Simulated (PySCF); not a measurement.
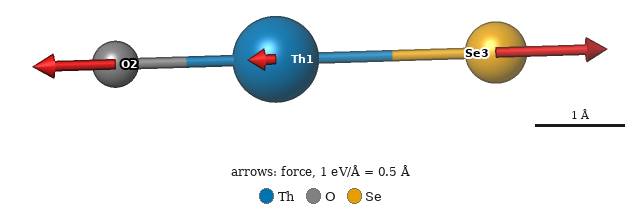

Starting geometry of ThSeO with the computed forces as red arrows. A ball-and-stick model, seen at a tilt.

These are results of PySCF, RKS PBE, Th Stuttgart RSC 1997 with ECP60, O def2-SVP, Se def2-SVP; non-relativistic Hamiltonian with scalar-relativistic core potentials; density fitting, not measurements. (symmetry kept (C∞v))

### What follows when this structure is relaxed?

It isn't relaxed: the largest force vector, on Se3, is 2.55 eV/Å. The atoms end up moving mostly along the starting forces (cosine between the two patterns 1.00). Se3 moves most after the best rigid fit: 0.10 Å. By element the largest moves are Se 0.10 Å, O 0.07 Å, Th 0.03 Å. Some distances before and after: Th1–Se3 2.508 → 2.643 Å, Th1–O2 1.825 → 1.868 Å. Over 4 geometry steps the energy falls by 19.3 kJ/mol. Largest force component: 2.6 eV/Å at the start, 0.0012 eV/Å at the end. The run took 16 s on 4 threads of Arm Neoverse V2, on a shared host, peak memory 0.66 GiB.
